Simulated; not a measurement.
# FeSi (Pm-3m): energies of magnetic orders

Which of a few magnetic orders of FeSi (Pm-3m) is lowest at one geometry?

Method: DFT r²SCAN, scalar-relativistic, plane waves, PAW.

**1. The starting structure**

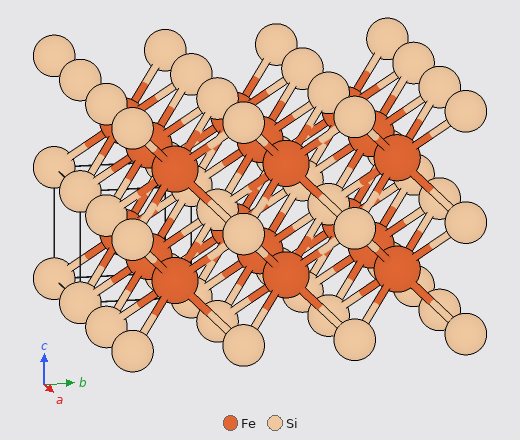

Start, viewed slightly off an axis; iron orange, silicon light orange. 3×3×2 cells are drawn. Atoms on the faces are drawn again on the opposite ones.

Structure file:

```
CELL_PARAMETERS angstrom
2.72700 0.00000 0.00000
0.00000 2.72700 0.00000
0.00000 0.00000 2.72700
ATOMIC_POSITIONS crystal
Fe 0.50000 0.50000 0.50000
Si 0.00000 0.00000 0.00000
```

This cell comes from an earlier session at r²SCAN: 10.140 Å³/atom at 0.05 GPa, on a 16×16×16 mesh.

**2. Ferromagnetic, larger cell**

File input.yaml:

```yaml
crystal:
  lattice:
    - [0.0, 2.7269995991, 2.7269995991]
    - [2.7269995991, 0.0, 2.7269995991]
    - [2.7269995991, 2.7269995991, 0.0]
  atoms:
    - { symbol: Fe, position: [0.25, 0.25, 0.25], spin: 2.5 }
    - { symbol: Si, position: [0.0, 0.0, 0.0] }
    - { symbol: Fe, position: [0.75, 0.75, 0.75], spin: 2.5 }
    - { symbol: Si, position: [0.5, 0.5, 0.5] }
basis:
  ecutwfc: 500
  ecutrho_ratio: 4
kpoints:
  mp_grid: { grid: [12, 12, 12] }
hamiltonian:
  xc: r2scan
scf:
  occupations: { method: gaussian, width: 0.05 }
  lower_state_search: "off"
output:
  forces: true
  stress: true
  eigenvalues: true
  populations: true
magnetization:
  spin_polarized: true
```

Run with:

```console
$ dft run input.yaml --threads 2 --pin off --max-ram 5120MiB --backend cpu --events-out ev --progress --plain --runs-dir out
```

Output, cut to the lines that bear on the results:

```text
Warning: RAYON_NUM_THREADS=2 ignored (pool sized by the plan → 2); use --threads N
[...]
Pseudopotentials: kind: paw
Pseudopotential: Fe, paw, valence charge 16, recommended cutoff 500 eV (meta_gga), Fe.paw
Pseudopotential: Si, paw, valence charge 4, recommended cutoff 500 eV (meta_gga), Si.paw
Functional definition: r2SCAN
[...]
Crystal: 4 atoms, lattice volume = 40.559 Å³
Basis set: ecut = 500 eV, 965 PW (Γ), exchange–correlation on 120×120×120 points (64 copies of the dense FFT grid, shifted against one another)
Bands: 27, of which v1, the nominal top of the filled ones, is band 20 counted from 1 (19 counted from 0)
Symmetry: 96 space group operations
Space group: Pm-3m (ITA 221), of the structure as read, at distance tolerance 3.4e-5 Å
Magnetic group: BNS 221.92 (UNI 1594), of the structure as read, at distance tolerance 3.4e-5 Å
k-points: 72 of 1728
[...]
Starting moments: Σ|m| = 5 μB on 2 of 4 sites
[...]
SCF iter   1: F=-10249.236524 eV  HF=-10249.511602 eV  |F-HF|=2.75e-1  |Δ(HF+E_count)|=         —  Δρ=8.25e-2 (↑6.28e-2 ↓8.25e-2)  dr2=1.66e0  dr2_τ=1.30e-1  dr2_m=1.75e0  M=2.608 μB ∫|m|=3.307 μB  β_m=0.30  ethr=3.10e-3  ⟨swp⟩=5.9  Hψ=16946  notcnv=0
[...]
spin=Collinear: Kerker preconditioning applied to the charge; magnetization (m = ρ↑ − ρ↓) channel mixes plain (no charge-response kernel on spin).
[...]
spin-set hold released at iteration 15 (site moments contracting): the magnetisation degrees of freedom join the quasi-Newton model from the next iteration; the mixer history was flushed
[...]
WARN: the starting moments were not kept: the SCF closed with an absolute magnetisation of 4.0e-6 μB, where they sum to 5 μB in size (2 sites). That is at most 0.1 of that sum. Measured as dr2_m measures the in/out step, that magnetisation stands 2.9e-12 eV from none, at or under the [...]
this state was not tested for a lower state beside it, because the mixer in use, unlike msr1, does not test its closes by its own steps (another_mixer; see scf.mixing.algorithm and scf.lower_state_search)
SCF converged after 29 iterations
Magnetization: 0.0000 μB (20.0000 up, 20.0000 down)
Absolute magnetization: 0.0000 μB (∫|ρ↑−ρ↓|, with the PAW one-centre terms)
Spin contamination: 0.0000 ħ² per cell (⟨S²⟩ above its minimum at these occupations)
Per-site moments (μB) at R_I (Å): [(-4.161604012787757e-7, 0.9741810081838642), (-1.48859028012703e-7, 0.9741810081838641), (-4.1616040125092426e-7, 0.9741810081838639), (-1.488590280085318e-7, 0.9741810081838639)]
Free energy (F): -10250.993549 eV
[...]
E sigma→0 (E₀):  -10250.993174 eV
Entropy (-TS):   -0.000750 eV (-0.188 meV/atom)
Fermi energy:    19.172756 eV
[...]
--- Forces (eV/Å), atoms counted from 1 ---
  atom   1  Fe     0.00000000     0.00000000     0.00000000
  atom   2  Si    -0.00000000     0.00000000     0.00000000
  atom   3  Fe     0.00000000     0.00000000     0.00000000
  atom   4  Si    -0.00000000     0.00000000    -0.00000000
[...]
--- Stress (GPa, compression-positive) ---
        0.136333       0.000000       0.000000
       -0.000000       0.136333      -0.000000
        0.000000       0.000000       0.136333
  P = ⅓ Tr σ = 0.1363 GPa (1.363 kbar)
--- Band table (eV; the first three rows and the last of 144) ---
[... band rows left out ...]
[...]
--- Löwdin populations: 4 sites ---
  site symbol       q [e]    m [muB]
     0     Fe     15.8464    -0.0000
     1     Si      3.8479     0.0000
     2     Fe     15.8464    -0.0000
     3     Si      3.8479     0.0000
  spilling = 0.015285 (of n_electrons = 40.000000)
```

Wall time 31 s (2 threads of Arm Neoverse V1, shared host); peak memory 0.56 GiB.

Read off: volume 10.140 Å³/atom, pressure 0.14 GPa, metallic, no moment left.

**3. Antiferromagnetic, propagation vector (1/2, 1/2, 1/2)**

Edit input.yaml of step 2 so:

```diff
@@ -8,3 +8,3 @@
     - { symbol: Si, position: [0.0, 0.0, 0.0] }
-    - { symbol: Fe, position: [0.75, 0.75, 0.75], spin: 2.5 }
+    - { symbol: Fe, position: [0.75, 0.75, 0.75], spin: -2.5 }
     - { symbol: Si, position: [0.5, 0.5, 0.5] }
```

Run with:

```console
$ dft run input.yaml --threads 2 --pin off --max-ram 5120MiB --backend cpu --events-out ev --progress --plain --runs-dir out
```

Output, cut to the lines that bear on the results:

```text
Warning: RAYON_NUM_THREADS=2 ignored (pool sized by the plan → 2); use --threads N
[...]
Pseudopotentials: kind: paw
Pseudopotential: Fe, paw, valence charge 16, recommended cutoff 500 eV (meta_gga), Fe.paw
Pseudopotential: Si, paw, valence charge 4, recommended cutoff 500 eV (meta_gga), Si.paw
Functional definition: r2SCAN
[...]
Crystal: 4 atoms, lattice volume = 40.559 Å³
Basis set: ecut = 500 eV, 965 PW (Γ), exchange–correlation on 120×120×120 points (64 copies of the dense FFT grid, shifted against one another)
Bands: 27, of which v1, the nominal top of the filled ones, is band 20 counted from 1 (19 counted from 0)
Symmetry: 48 space group operations
Space group: Fm-3m (ITA 225), of the structure as read, at distance tolerance 3.4e-5 Å
Magnetic group: BNS 225.121 (UNI 1623), of the structure as read, at distance tolerance 3.4e-5 Å
k-points: 72 of 1728
[...]
Starting moments: Σ|m| = 5 μB on 2 of 4 sites
Starting magnetic order: antiferromagnet; a translation exchanges its spin sublattices: spin-degenerate at every k-point
[...]
WARN: the starting moments were not kept: the SCF closed with an absolute magnetisation of 9.5e-6 μB, where they sum to 5 μB in size (2 sites). That is at most 0.1 of that sum. Measured as dr2_m measures the in/out step, that magnetisation stands 5.0e-11 eV from none, at or under the [...]
Per-site moments (μB) at R_I (Å): [(3.830695048400015e-6, 0.9741810081838642), (9.042871043809566e-17, 0.9741810081838641), (-3.830695048400015e-6, 0.9741810081838639), (-9.04287104380956e-17, 0.9741810081838639)]
Free energy (F): -10250.993549 eV
[...]
E sigma→0 (E₀):  -10250.993174 eV
Entropy (-TS):   -0.000750 eV (-0.188 meV/atom)
Fermi energy:    19.172753 eV
[...]
--- Forces (eV/Å), atoms counted from 1 ---
  atom   1  Fe     0.00000000    -0.00000000    -0.00000000
  atom   2  Si     0.00000000    -0.00000000     0.00000000
  atom   3  Fe     0.00000000    -0.00000000    -0.00000000
  atom   4  Si     0.00000000    -0.00000000     0.00000000
[...]
--- Stress (GPa, compression-positive) ---
        0.136287      -0.000000      -0.000000
        0.000000       0.136287       0.000000
       -0.000000       0.000000       0.136287
  P = ⅓ Tr σ = 0.1363 GPa (1.363 kbar)
--- Band table (eV; the first three rows and the last of 144) ---
[... band rows left out ...]
[...]
--- Löwdin populations: 4 sites ---
  site symbol       q [e]    m [muB]
     0     Fe     15.8464     0.0000
     1     Si      3.8479    -0.0000
     2     Fe     15.8464    -0.0000
     3     Si      3.8479    -0.0000
  spilling = 0.015285 (of n_electrons = 40.000000)
```

It took 19 s on 2 threads of Arm Neoverse V1, shared host; peak memory 0.55 GiB.

Read off: volume 10.140 Å³/atom, pressure 0.14 GPa, a metal on this mesh, no moment left.

In this order, neighbours among magnetic atoms: 0 of 6 parallel, 12 of 12 parallel (shell by shell, nearest first).

**4. Ferromagnetic, larger cell**

File input.yaml:

```yaml
crystal:
  lattice:
    - [0.0, 2.7269995991, 2.7269995991]
    - [0.0, -2.7269995991, 2.7269995991]
    - [2.7269995991, 0.0, 0.0]
  atoms:
    - { symbol: Fe, position: [0.5, 0.0, 0.5], spin: 2.5 }
    - { symbol: Si, position: [0.0, 0.0, 0.0] }
    - { symbol: Fe, position: [1.0, 0.5, 0.5], spin: 2.5 }
    - { symbol: Si, position: [0.5, 0.5, 0.0] }
basis:
  ecutwfc: 500
  ecutrho_ratio: 4
kpoints:
  mp_grid: { grid: [10, 10, 12] }
hamiltonian:
  xc: r2scan
scf:
  occupations: { method: gaussian, width: 0.05 }
  lower_state_search: "off"
output:
  forces: true
  stress: true
  eigenvalues: true
  populations: true
magnetization:
  spin_polarized: true
```

Run with:

```console
$ dft run input.yaml --threads 2 --pin off --max-ram 5120MiB --backend cpu --events-out ev --progress --plain --runs-dir out
```

Output, cut to the lines that bear on the results:

```text
Warning: RAYON_NUM_THREADS=2 ignored (pool sized by the plan → 2); use --threads N
[...]
Pseudopotentials: kind: paw
Pseudopotential: Fe, paw, valence charge 16, recommended cutoff 500 eV (meta_gga), Fe.paw
Pseudopotential: Si, paw, valence charge 4, recommended cutoff 500 eV (meta_gga), Si.paw
Functional definition: r2SCAN
[...]
Crystal: 4 atoms, lattice volume = 40.559 Å³
Basis set: ecut = 500 eV, 1021 PW (Γ), exchange–correlation on 120×120×80 points (64 copies of the dense FFT grid, shifted against one another)
Bands: 27, of which v1, the nominal top of the filled ones, is band 20 counted from 1 (19 counted from 0)
Symmetry: 32 space group operations
Space group: Pm-3m (ITA 221), of the structure as read, at distance tolerance 3.4e-5 Å
Magnetic group: BNS 221.92 (UNI 1594), of the structure as read, at distance tolerance 3.4e-5 Å
k-points: 147 of 1200
[...]
Starting moments: Σ|m| = 5 μB on 2 of 4 sites
[...]
WARN: the starting moments were not kept: the SCF closed with an absolute magnetisation of 2.6e-4 μB, where they sum to 5 μB in size (2 sites). That is at most 0.1 of that sum. Measured as dr2_m measures the in/out step, that magnetisation stands 4.2e-8 eV from none, at or under the [...]
Per-site moments (μB) at R_I (Å): [(-9.657913418676885e-5, 0.9741810081838642), (1.0192406226722159e-5, 0.9741810081838642), (-9.657913418676885e-5, 0.9741810081838642), (1.0192406226722159e-5, 0.9741810081838642)]
Free energy (F): -10250.995872 eV
[...]
E sigma→0 (E₀):  -10250.995288 eV
Entropy (-TS):   -0.001168 eV (-0.292 meV/atom)
Fermi energy:    19.225968 eV
[...]
--- Forces (eV/Å), atoms counted from 1 ---
  atom   1  Fe     0.00000000    -0.00000000     0.00000000
  atom   2  Si     0.00000000     0.00000000     0.00000000
  atom   3  Fe     0.00000000    -0.00000000    -0.00000000
  atom   4  Si     0.00000000     0.00000000     0.00000000
[...]
--- Stress (GPa, compression-positive) ---
       -0.060963       0.000000      -0.000000
        0.000000       0.050026       0.000000
        0.000000       0.000000       0.050026
  P = ⅓ Tr σ = 0.0130 GPa (0.130 kbar)
--- Band table (eV; the first three rows and the last of 294) ---
[... band rows left out ...]
[...]
--- Löwdin populations: 4 sites ---
  site symbol       q [e]    m [muB]
     0     Fe     15.8480    -0.0001
     1     Si      3.8473     0.0000
     2     Fe     15.8480    -0.0001
     3     Si      3.8473     0.0000
  spilling = 0.015238 (of n_electrons = 40.000000)
```

It took 1.9 min on 2 threads of Arm Neoverse V1, shared host; peak memory 0.62 GiB.

Read off: volume 10.140 Å³/atom, pressure 0.01 GPa, a metal on this mesh, no moment left.

**5. Antiferromagnetic, propagation vector (0, 1/2, 1/2)**

Edit input.yaml of step 4 so:

```diff
@@ -8,3 +8,3 @@
     - { symbol: Si, position: [0.0, 0.0, 0.0] }
-    - { symbol: Fe, position: [1.0, 0.5, 0.5], spin: 2.5 }
+    - { symbol: Fe, position: [1.0, 0.5, 0.5], spin: -2.5 }
     - { symbol: Si, position: [0.5, 0.5, 0.0] }
```

Run with:

```console
$ dft run input.yaml --threads 2 --pin off --max-ram 5120MiB --backend cpu --events-out ev --progress --plain --runs-dir out
```

Output, cut to the lines that bear on the results:

```text
Warning: RAYON_NUM_THREADS=2 ignored (pool sized by the plan → 2); use --threads N
[...]
Pseudopotentials: kind: paw
Pseudopotential: Fe, paw, valence charge 16, recommended cutoff 500 eV (meta_gga), Fe.paw
Pseudopotential: Si, paw, valence charge 4, recommended cutoff 500 eV (meta_gga), Si.paw
Functional definition: r2SCAN
[...]
Crystal: 4 atoms, lattice volume = 40.559 Å³
Basis set: ecut = 500 eV, 1021 PW (Γ), exchange–correlation on 120×120×80 points (64 copies of the dense FFT grid, shifted against one another)
Bands: 27, of which v1, the nominal top of the filled ones, is band 20 counted from 1 (19 counted from 0)
Symmetry: 16 space group operations
Space group: P4/mmm (ITA 123), of the structure as read, at distance tolerance 3.4e-5 Å
Magnetic group: BNS 123.349 (UNI 1009), of the structure as read, at distance tolerance 3.4e-5 Å
k-points: 147 of 1200
[...]
Starting moments: Σ|m| = 5 μB on 2 of 4 sites
Starting magnetic order: antiferromagnet; a translation exchanges its spin sublattices: spin-degenerate at every k-point
[...]
WARN: the starting moments were not kept: the SCF closed with an absolute magnetisation of 2.0e-4 μB, where they sum to 5 μB in size (2 sites). That is at most 0.1 of that sum. Measured as dr2_m measures the in/out step, that magnetisation stands 3.2e-8 eV from none, at or under the [...]
Per-site moments (μB) at R_I (Å): [(9.124562123493811e-5, 0.9741810081838642), (3.7481729560290483e-16, 0.9741810081838642), (-9.124562123493811e-5, 0.9741810081838642), (-3.7481729560290483e-16, 0.9741810081838642)]
Free energy (F): -10250.995872 eV
[...]
E sigma→0 (E₀):  -10250.995288 eV
Entropy (-TS):   -0.001168 eV (-0.292 meV/atom)
Fermi energy:    19.225966 eV
[...]
--- Forces (eV/Å), atoms counted from 1 ---
  atom   1  Fe     0.00000000     0.00000000    -0.00000000
  atom   2  Si     0.00000000     0.00000000     0.00000000
  atom   3  Fe     0.00000000    -0.00000000     0.00000000
  atom   4  Si     0.00000000     0.00000000     0.00000000
[...]
--- Stress (GPa, compression-positive) ---
       -0.060876       0.000000       0.000000
        0.000000       0.050058      -0.000000
        0.000000      -0.000000       0.050058
  P = ⅓ Tr σ = 0.0131 GPa (0.131 kbar)
--- Band table (eV; the first three rows and the last of 294) ---
[... band rows left out ...]
[...]
--- Löwdin populations: 4 sites ---
  site symbol       q [e]    m [muB]
     0     Fe     15.8480     0.0001
     1     Si      3.8473     0.0000
     2     Fe     15.8480    -0.0001
     3     Si      3.8473     0.0000
  spilling = 0.015238 (of n_electrons = 40.000000)
```

Wall time 44 s (2 threads of Arm Neoverse V1, shared host); peak memory 0.6 GiB.

Read off: volume 10.140 Å³/atom, pressure 0.01 GPa, metallic, no moment left.

In this order, neighbours among magnetic atoms: 2 of 6 parallel, 4 of 12 parallel (shell by shell, nearest first).

**6. Ferromagnetic, larger cell**

File input.yaml:

```yaml
crystal:
  lattice:
    - [2.7269995991, 0.0, 0.0]
    - [0.0, 2.7269995991, 0.0]
    - [0.0, 0.0, 5.4539991982]
  atoms:
    - { symbol: Fe, position: [0.5, 0.5, 0.25], spin: 2.5 }
    - { symbol: Si, position: [0.0, 0.0, 0.0] }
    - { symbol: Fe, position: [0.5, 0.5, 0.75], spin: 2.5 }
    - { symbol: Si, position: [0.0, 0.0, 0.5] }
basis:
  ecutwfc: 500
  ecutrho_ratio: 4
kpoints:
  mp_grid: { grid: [12, 12, 6] }
hamiltonian:
  xc: r2scan
scf:
  occupations: { method: gaussian, width: 0.05 }
  lower_state_search: "off"
output:
  forces: true
  stress: true
  eigenvalues: true
  populations: true
magnetization:
  spin_polarized: true
```

Run with:

```console
$ dft run input.yaml --threads 2 --pin off --max-ram 5120MiB --backend cpu --events-out ev --progress --plain --runs-dir out
```

Output, cut to the lines that bear on the results:

```text
Warning: RAYON_NUM_THREADS=2 ignored (pool sized by the plan → 2); use --threads N
[...]
Pseudopotentials: kind: paw
Pseudopotential: Fe, paw, valence charge 16, recommended cutoff 500 eV (meta_gga), Fe.paw
Pseudopotential: Si, paw, valence charge 4, recommended cutoff 500 eV (meta_gga), Si.paw
Functional definition: r2SCAN
[...]
Crystal: 4 atoms, lattice volume = 40.559 Å³
Basis set: ecut = 500 eV, 983 PW (Γ), exchange–correlation on 80×80×160 points (64 copies of the dense FFT grid, shifted against one another)
Bands: 27, of which v1, the nominal top of the filled ones, is band 20 counted from 1 (19 counted from 0)
Symmetry: 32 space group operations
Space group: Pm-3m (ITA 221), of the structure as read, at distance tolerance 3.4e-5 Å
Magnetic group: BNS 221.92 (UNI 1594), of the structure as read, at distance tolerance 3.4e-5 Å
k-points: 112 of 864
[...]
Starting moments: Σ|m| = 5 μB on 2 of 4 sites
[...]
WARN: the starting moments were not kept: the SCF closed with an absolute magnetisation of 1.9e-5 μB, where they sum to 5 μB in size (2 sites). That is at most 0.1 of that sum. Measured as dr2_m measures the in/out step, that magnetisation stands 1.8e-10 eV from none, at or under the [...]
Per-site moments (μB) at R_I (Å): [(-5.454739522693283e-6, 0.9741810081838642), (-4.880729455147361e-7, 0.9741810081838642), (-5.4547395226932826e-6, 0.9741810081838641), (-4.880729455147339e-7, 0.9741810081838641)]
Free energy (F): -10250.995520 eV
[...]
E sigma→0 (E₀):  -10250.995047 eV
Entropy (-TS):   -0.000946 eV (-0.237 meV/atom)
Fermi energy:    19.196603 eV
[...]
--- Forces (eV/Å), atoms counted from 1 ---
  atom   1  Fe     0.00000000     0.00000000     0.00000000
  atom   2  Si    -0.00000000     0.00000000    -0.00000000
  atom   3  Fe     0.00000000     0.00000000     0.00000000
  atom   4  Si    -0.00000000     0.00000000     0.00000000
[...]
--- Stress (GPa, compression-positive) ---
        0.106348       0.000000       0.000000
       -0.000000       0.106348       0.000000
        0.000000       0.000000       0.106348
  P = ⅓ Tr σ = 0.1063 GPa (1.063 kbar)
--- Band table (eV; the first three rows and the last of 224) ---
[... band rows left out ...]
[...]
--- Löwdin populations: 4 sites ---
  site symbol       q [e]    m [muB]
     0     Fe     15.8447    -0.0000
     1     Si      3.8485     0.0000
     2     Fe     15.8447    -0.0000
     3     Si      3.8485     0.0000
  spilling = 0.015340 (of n_electrons = 40.000000)
```

It took 53 s on 2 threads of Arm Neoverse V1, shared host; peak memory 0.55 GiB.

In short: volume 10.140 Å³/atom, pressure 0.11 GPa, no gap, no moment left.

**7. Antiferromagnetic, propagation vector (0, 0, 1/2)**

Edit input.yaml of step 6 so:

```diff
@@ -8,3 +8,3 @@
     - { symbol: Si, position: [0.0, 0.0, 0.0] }
-    - { symbol: Fe, position: [0.5, 0.5, 0.75], spin: 2.5 }
+    - { symbol: Fe, position: [0.5, 0.5, 0.75], spin: -2.5 }
     - { symbol: Si, position: [0.0, 0.0, 0.5] }
```

Run with:

```console
$ dft run input.yaml --threads 2 --pin off --max-ram 5120MiB --backend cpu --events-out ev --progress --plain --runs-dir out
```

Output, cut to the lines that bear on the results:

```text
Warning: RAYON_NUM_THREADS=2 ignored (pool sized by the plan → 2); use --threads N
[...]
Pseudopotentials: kind: paw
Pseudopotential: Fe, paw, valence charge 16, recommended cutoff 500 eV (meta_gga), Fe.paw
Pseudopotential: Si, paw, valence charge 4, recommended cutoff 500 eV (meta_gga), Si.paw
Functional definition: r2SCAN
[...]
Crystal: 4 atoms, lattice volume = 40.559 Å³
Basis set: ecut = 500 eV, 983 PW (Γ), exchange–correlation on 80×80×160 points (64 copies of the dense FFT grid, shifted against one another)
Bands: 27, of which v1, the nominal top of the filled ones, is band 20 counted from 1 (19 counted from 0)
Symmetry: 16 space group operations
Space group: P4/mmm (ITA 123), of the structure as read, at distance tolerance 3.4e-5 Å
Magnetic group: BNS 123.348 (UNI 1008), of the structure as read, at distance tolerance 3.4e-5 Å
k-points: 112 of 864
[...]
Starting moments: Σ|m| = 5 μB on 2 of 4 sites
Starting magnetic order: antiferromagnet; a translation exchanges its spin sublattices: spin-degenerate at every k-point
[...]
WARN: the starting moments were not kept: the SCF closed with an absolute magnetisation of 2.9e-5 μB, where they sum to 5 μB in size (2 sites). That is at most 0.1 of that sum. Measured as dr2_m measures the in/out step, that magnetisation stands 4.8e-10 eV from none, at or under the [...]
Per-site moments (μB) at R_I (Å): [(-1.1088927176815128e-5, 0.9741810081838642), (0.0, 0.9741810081838642), (1.108892717681513e-5, 0.9741810081838641), (1.862997098892628e-22, 0.9741810081838641)]
Free energy (F): -10250.995520 eV
[...]
E sigma→0 (E₀):  -10250.995047 eV
Entropy (-TS):   -0.000946 eV (-0.237 meV/atom)
Fermi energy:    19.196607 eV
[...]
--- Forces (eV/Å), atoms counted from 1 ---
  atom   1  Fe     0.00000000    -0.00000000     0.00000000
  atom   2  Si    -0.00000000     0.00000000    -0.00000000
  atom   3  Fe     0.00000000    -0.00000000     0.00000000
  atom   4  Si    -0.00000000    -0.00000000     0.00000000
[...]
--- Stress (GPa, compression-positive) ---
        0.106230       0.000000       0.000000
        0.000000       0.106230       0.000000
        0.000000       0.000000       0.106293
  P = ⅓ Tr σ = 0.1063 GPa (1.063 kbar)
--- Band table (eV; the first three rows and the last of 224) ---
[... band rows left out ...]
[...]
--- Löwdin populations: 4 sites ---
  site symbol       q [e]    m [muB]
     0     Fe     15.8447    -0.0000
     1     Si      3.8485    -0.0000
     2     Fe     15.8447     0.0000
     3     Si      3.8485    -0.0000
  spilling = 0.015340 (of n_electrons = 40.000000)
```

Wall time 26 s (2 threads of Arm Neoverse V1, shared host); peak memory 0.55 GiB.

Read off: volume 10.140 Å³/atom, pressure 0.11 GPa, metallic, no moment left.

In this order, neighbours among magnetic atoms: 4 of 6 parallel, 4 of 12 parallel (shell by shell, nearest first).

(Continued in part 2 of 2.)
